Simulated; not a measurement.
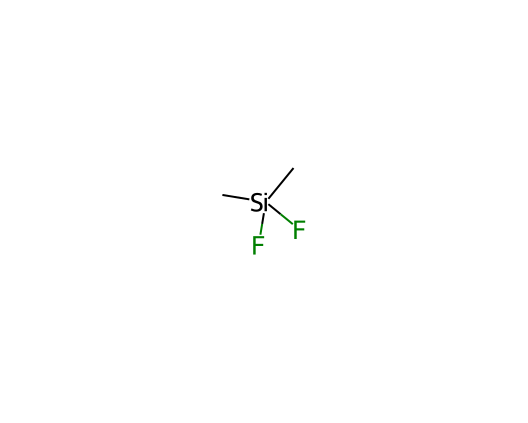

Simulated data, not a measurement (program: the program).

**Write the SMILES.**

C[Si](C)(F)F

**What is the molecular formula?**

C2H6F2Si.

Cost: a run of the PBE0-D4/def2-TZVP relaxation behind this (11 atoms in its input) took 18 s (wall time) on 4 threads of Arm Neoverse V2. The host was shared, so the time is rough. The program was a development build.
